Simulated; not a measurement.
## Geometry relaxation of BNH6O2 (part 1 of 2)

System: BNH6O2.
Method: RKS B3LYP/6-31G*.

The input holds or restrains some coordinates. It belongs to a series of runs on one base structure; here: pulled along the bonds that form and break, towards end A. Figures and captions count atoms from 1; the log counts them from 0 in places.

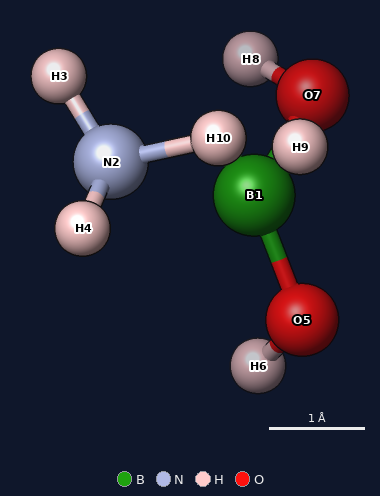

The starting structure (ball-and-stick view, seen at a tilt; atoms are numbered from 1 in the order of the input). Bond lengths as drawn: B–O 1.41 Å, H–N 1.06 to 1.28 Å and H–O 1.01 Å.

Summary:

| quantity | value |
| --- | --- |
| outcome | converged under the restraints of the input |
| total energy | −6360.8049 eV |
| mean-field energy | −6360.8049 eV |
| largest force (length of the vector) at the end, held atoms and coordinates included | 2.006 eV/Å |
| hardware | 1 thread of Intel Xeon @ 2.50GHz (Skylake/Cascade Lake), 32 GiB of memory available, shared host |
| wall time | 52 s |
| peak memory | 0.16 GiB |

Input:
```yaml
crystal:
  periodic: [false, false, false]
  atoms:
    - { symbol: B, position_ang: [0.0, 0.0, 0.0] }
    - { symbol: "N", position_ang: [0.0, 0.0, 1.9] }
    - { symbol: H, position_ang: [-0.877, -0.2713, 2.43] }
    - { symbol: H, position_ang: [0.877, 0.2713, 2.43] }
    - { symbol: O, position_ang: [1.2211, 0.0, -0.705] }
    - { symbol: H, position_ang: [1.5209, -0.9519, -0.8599] }
    - { symbol: O, position_ang: [-1.2211, 0.0, -0.705] }
    - { symbol: H, position_ang: [-1.7308, -0.8467, -0.4965] }
    - { symbol: H, position_ang: [-0.1864, 1.4017, 0.4698] }
    - { symbol: H, position_ang: [-0.1534, 1.1538, 1.3606] }
basis:
  gaussian: { orbitals: "6-31G*" }
hamiltonian:
  xc: b3lyp
relax:
  f_tol: 0.15
  max_steps: 25
  restrain:
    - { distance: [0, 8], at: 2.39, k: 30.0 }
    - { distance: [9, 1], at: 2.26, k: 30.0 }
    - { distance: [0, 1], at: 1.55, k: 30.0 }
    - { distance: [9, 8], at: 0.66, k: 30.0 }
output:
  orbitals: {}
```

Launch command:
```bash
dft run input.yaml --threads 1 --pin off --max-ram 2048MiB --backend cpu --events-out ev --progress --plain --runs-dir out
```

Output:
```
The last accepted step is kept in [file] (removed where the run ends without a failure and the disk answers)
Engine: dft, x86_64-unknown-linux-gnu
Functional definition: B3LYP
  parameter a0 = 0.2
  parameter ax = 0.72
  parameter ac = 0.81
  exchange = (1 - a0 - ax)*slater_x + ax*b88_x + a0*exact_x
  correlation = (1 - ac)*vwn_rpa_c + ac*lyp_c
801 factors; integrals over basis functions are off by at most 6.8e-4 eV
mean field evaluation 1: about -6346.3200 eV, gradient 7.6e1 eV
mean field evaluation 2: about -6331.4174 eV, gradient 1.2e2 eV
mean field evaluation 4: about -6356.6347 eV, gradient 2.7e0 eV
mean field evaluation 8: about -6356.6678 eV, gradient 4.0e-2 eV
mean field -6356.66783080 eV, -233.6032340776 hartree, gradient 2.6e-5 eV, S^2 0.000000; 0 other end points of the search recorded, 0 dependent functions left out
the calculation of the forces begins
reference -6356.66801436 eV, -233.6032408234 hartree; 17, 17 occupied and 55, 55 virtual orbitals, 801 factors
relax step   1: F+E_penalty+E_count = -6356.66783080 eV  Δ(F+E_penalty+E_count) = +0.000e0 eV  max|allowed force component| = 4.316e0 eV/Å  E_restraint = 29.36363398 eV  max|allowed force component, restraints' pulls added| = 2.712e1 eV/Å  Δτ_max = 0.0000 Å  (25 SCF iters, accepted)
  distance B 0 - H 8 = 1.4900 Å
  distance H 9 - N 1 = 1.2829 Å
  distance B 0 - N 1 = 1.9000 Å
  distance H 9 - H 8 = 0.9252 Å
these checks for a lower state are left out or cut short: starts, cluster_reference, orbital_swaps, neighbouring_geometries, increment
801 factors; integrals over basis functions are off by at most 5.1e-4 eV
mean field evaluation 16: about -6355.6111 eV, gradient 1.4e1 eV
mean field -6357.03636007 eV, -233.6167772786 hartree, gradient 1.5e-5 eV, S^2 0.000000; 0 other end points of the search recorded, 0 dependent functions left out
[... from here on the field's lines of each further geometry are left out, up to the last ...]
relax step   2: F+E_penalty+E_count = -6357.03636007 eV  Δ(F+E_penalty+E_count) = -3.685e-1 eV  max|allowed force component| = 1.912e0 eV/Å  E_restraint = 14.06105346 eV  max|allowed force component, restraints' pulls added| = 2.078e1 eV/Å  Δτ_max = 0.1947 Å  (34 SCF iters, accepted)
relax step   3: F+E_penalty+E_count = -6357.90303651 eV  Δ(F+E_penalty+E_count) = -8.667e-1 eV  max|allowed force component| = 2.783e0 eV/Å  E_restraint = 3.75629915 eV  max|allowed force component, restraints' pulls added| = 1.142e1 eV/Å  Δτ_max = 0.1948 Å  (33 SCF iters, accepted)
relax step   4: F+E_penalty+E_count = -6359.19711125 eV  Δ(F+E_penalty+E_count) = -1.294e0 eV  max|allowed force component| = 2.332e0 eV/Å  E_restraint = 0.15564108 eV  max|allowed force component, restraints' pulls added| = 3.582e0 eV/Å  Δτ_max = 0.1947 Å  (29 SCF iters, accepted)
relax step   5: F+E_penalty+E_count = -6360.09637784 eV  Δ(F+E_penalty+E_count) = -8.993e-1 eV  max|allowed force component| = 1.422e0 eV/Å  E_restraint = 0.11166127 eV  max|allowed force component, restraints' pulls added| = 2.385e0 eV/Å  Δτ_max = 0.1904 Å  (27 SCF iters, accepted)
relax step   6: F+E_penalty+E_count = -6360.37929953 eV  Δ(F+E_penalty+E_count) = -2.829e-1 eV  max|allowed force component| = 1.612e0 eV/Å  E_restraint = 0.18086682 eV  max|allowed force component, restraints' pulls added| = 2.184e0 eV/Å  Δτ_max = 0.1931 Å  (28 SCF iters, accepted)
relax step   7: F+E_penalty+E_count = -6360.56847159 eV  Δ(F+E_penalty+E_count) = -1.892e-1 eV  max|allowed force component| = 1.483e0 eV/Å  E_restraint = 0.12747067 eV  max|allowed force component, restraints' pulls added| = 9.863e-1 eV/Å  Δτ_max = 0.1996 Å  (28 SCF iters, accepted)
relax step   8: F+E_penalty+E_count = -6360.70199060 eV  Δ(F+E_penalty+E_count) = -1.335e-1 eV  max|allowed force component| = 1.694e0 eV/Å  E_restraint = 0.09973783 eV  max|allowed force component, restraints' pulls added| = 4.262e-1 eV/Å  Δτ_max = 0.1999 Å  (27 SCF iters, accepted)
relax step   9: F+E_penalty+E_count = -6360.68920984 eV  Δ(F+E_penalty+E_count) = +1.278e-2 eV  max|allowed force component| = 2.374e0 eV/Å  E_restraint = 0.09214105 eV  max|allowed force component, restraints' pulls added| = 2.374e0 eV/Å  Δτ_max = 0.1914 Å  (28 SCF iters, rejected (line search))
relax step  10: F+E_penalty+E_count = -6360.75808556 eV  Δ(F+E_penalty+E_count) = -5.609e-2 eV  max|allowed force component| = 1.930e0 eV/Å  E_restraint = 0.10102568 eV  max|allowed force component, restraints' pulls added| = 2.664e-1 eV/Å  Δτ_max = 0.0926 Å  (27 SCF iters, accepted)
relax step  11: F+E_penalty+E_count = -6360.78908266 eV  Δ(F+E_penalty+E_count) = -3.100e-2 eV  max|allowed force component| = 1.894e0 eV/Å  E_restraint = 0.10013699 eV  max|allowed force component, restraints' pulls added| = 1.862e-1 eV/Å  Δτ_max = 0.1000 Å  (27 SCF iters, accepted)
relax step  12: F+E_penalty+E_count = -6360.79811011 eV  Δ(F+E_penalty+E_count) = -9.027e-3 eV  max|allowed force component| = 1.777e0 eV/Å  E_restraint = 0.10076447 eV  max|allowed force component, restraints' pulls added| = 2.058e-1 eV/Å  Δτ_max = 0.1018 Å  (28 SCF iters, accepted)
relax step  13: F+E_penalty+E_count = -6360.79663453 eV  Δ(F+E_penalty+E_count) = +1.476e-3 eV  max|allowed force component| = 1.958e0 eV/Å  E_restraint = 0.10260188 eV  max|allowed force component, restraints' pulls added| = 2.764e-1 eV/Å  Δτ_max = 0.1805 Å  (27 SCF iters, rejected (line search))
the calculation of the forces begins
reference -6360.80487038 eV, -233.7552674780 hartree; 17, 17 occupied and 55, 55 virtual orbitals, 801 factors
relax step  14: F+E_penalty+E_count = -6360.80467637 eV  Δ(F+E_penalty+E_count) = -6.566e-3 eV  max|allowed force component| = 1.929e0 eV/Å  E_restraint = 0.10074816 eV  max|allowed force component, restraints' pulls added| = 5.210e-2 eV/Å  Δτ_max = 0.0801 Å  (28 SCF iters, accepted)
```

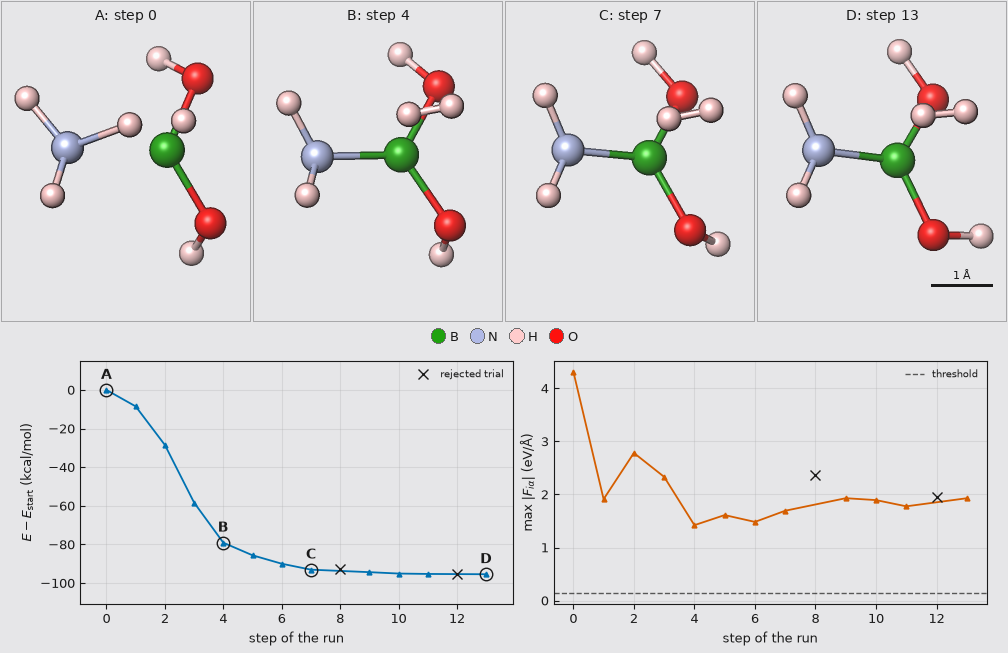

Frames of the restrained relaxation (ball-and-stick view, seen at a tilt) above the curves, on which the letters mark them (the first geometry is step 0 here and step 1 in the log).

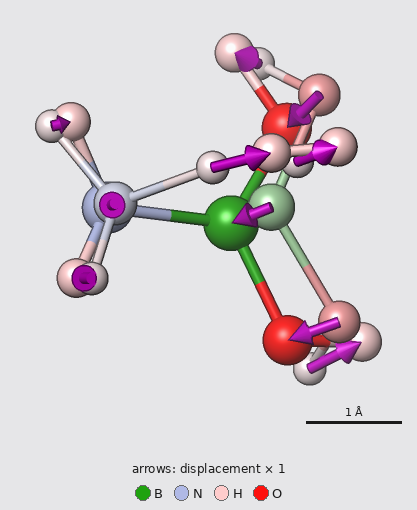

Start (faint) and end (solid) with the displacements as pink arrows, at true length (ball-and-stick view, seen at a tilt). The two geometries are laid on each other by the best rigid fit. The atom that moves furthest after the best rigid fit is H10 (0.70 Å). By element the largest moves are H 0.70 Å, O 0.58 Å, B 0.48 Å, N 0.41 Å. Among the contacts that change: N2–H10 1.283 → 2.272 Å, B1–N2 1.900 → 1.486 Å, H9–H10 0.925 → 0.708 Å, N2–H3 1.060 → 1.008 Å. New bonds form: H9–H10 (0.93 → 0.71 Å). Among the angles that change: H3–N2–H4 120.0° → 113.4°, B1–O7–H8 109.5° → 113.0°. Over 13 geometry steps the energy falls by 95.4 kcal/mol. Largest force component: 4.3 eV/Å at the start, 1.9 eV/Å at the end. The line search rejected the trial steps at points 8, 12 (counted from 0) and went back. (Atoms are counted from 1 in the order of the input.)

```
  distance B 0 - H 8 = 2.4044 Å
  distance H 9 - N 1 = 2.2720 Å
  distance B 0 - N 1 = 1.4864 Å
  distance H 9 - H 8 = 0.7082 Å
801 factors; integrals over basis functions are off by at most 9.1e-4 eV
mean field -6360.80467637 eV, -233.7552603483 hartree, gradient 9.1e-6 eV, S^2 0.000000; 1 other end points of the search recorded, 0 dependent functions left out
the calculation of the forces begins
reference -6360.80487038 eV, -233.7552674780 hartree; 17, 17 occupied and 55, 55 virtual orbitals, 801 factors
Total energy: -6360.80487038 eV, -233.7552674780 hartree
Atom 0 at     0.104792    -0.365139     0.282689 Å, force    -0.188911    -0.514312     1.929417 eV/Å
Atom 1 at    -0.047006    -0.404608     1.760805 Å, force     0.232067    -0.273197    -1.823855 eV/Å
Atom 2 at    -0.923507    -0.223636     2.225183 Å, force    -0.022177     0.005299     0.020030 eV/Å
Atom 3 at     0.758718    -0.220749     2.340670 Å, force     0.007450    -0.007621     0.008761 eV/Å
Atom 4 at     1.373366    -0.277901    -0.223782 Å, force     0.034221     0.019371    -0.019164 eV/Å
Atom 5 at     1.358138    -0.357967    -1.187836 Å, force    -0.009574     0.009983     0.004346 eV/Å
Atom 6 at    -0.959241    -0.482484    -0.584896 Å, force     0.009564    -0.027428    -0.014361 eV/Å
Atom 7 at    -1.796349    -0.656779    -0.135309 Å, force     0.011923     0.022278     0.003894 eV/Å
Atom 8 at    -0.217282     2.016684     0.349670 Å, force    -0.092285     1.013495    -1.305245 eV/Å
Atom 9 at    -0.201330     1.729478     0.996807 Å, force     0.017723    -0.247868     1.196178 eV/Å
Dipole moment:    -0.326455     0.017350     0.157489 e Å
```

Trajectory as extended XYZ (Å, eV, eV/Å), 14 frames, from step=1 to step=14:
```
10
Properties=species:S:1:pos:R:3:forces:R:3 step=1 energy=-6356.66783
B     0.0000    0.0000    0.0000    0.0366   4.3164   0.2754
N     0.0000    0.0000    1.9000   -0.3762  -0.1548   0.1720
H    -0.8770   -0.2713    2.4300    1.8214   0.1405  -0.2754
H     0.8770    0.2713    2.4300   -1.3645  -1.3462  -0.4138
O     1.2211    0.0000   -0.7050   -0.1162  -2.4540   1.1536
H     1.5209   -0.9519   -0.8599   -0.3428   1.5121   0.0956
O    -1.2211    0.0000   -0.7050   -0.5778  -3.1876   1.5166
H    -1.7308   -0.8467   -0.4965    0.5218   1.2921  -0.5531
H    -0.1864    1.4017    0.4698    0.6178   1.2557  -2.1542
H    -0.1534    1.1538    1.3606   -0.2201  -1.3742   0.1833
10
Properties=species:S:1:pos:R:3:forces:R:3 step=2 energy=-6357.03636
B     0.0134   -0.1143    0.0375   -0.3759   1.7264   1.8296
N     0.0235   -0.1415    1.8759    0.3506  -1.4861  -1.0930
H    -0.8622   -0.2768    2.4295    1.5063   0.0980  -0.7960
H     0.8592    0.2500    2.4217   -1.6847  -1.1956  -1.1574
O     1.2169   -0.0225   -0.6865   -0.8265  -1.3238   1.3094
H     1.5244   -0.9464   -0.8634   -0.0239   0.8754   0.0978
O    -1.2118   -0.0283   -0.6815    1.0867  -1.9120   1.5049
H    -1.7349   -0.8453   -0.5014    0.0056   0.7576  -0.0452
H    -0.2019    1.5865    0.5292    0.0339   1.8610  -0.6028
H    -0.1764    1.2954    1.2628   -0.0720   0.5992  -1.0472
10
Properties=species:S:1:pos:R:3:forces:R:3 step=3 energy=-6357.90304
B     0.0250   -0.2595    0.1078   -0.4015   2.2450   2.1009
N     0.0565   -0.3120    1.8340    0.3429  -0.2539  -1.3082
H    -0.8471   -0.2765    2.4102    1.6436  -0.0364  -1.5383
H     0.8341    0.2361    2.3949   -1.8872  -1.6744  -1.9570
O     1.1965   -0.0350   -0.6615   -0.8647  -1.3999   1.6062
H     1.5271   -0.9354   -0.8621    0.3016   0.5214  -0.0935
O    -1.1828   -0.0472   -0.6546    1.4800  -1.9592   1.7025
H    -1.7385   -0.8341   -0.4991   -0.4518   0.4525   0.0271
H    -0.2240    1.7467    0.5671   -0.2369   2.4372  -2.7828
H    -0.1966    1.4738    1.1873    0.0741  -0.3324   2.2431
```
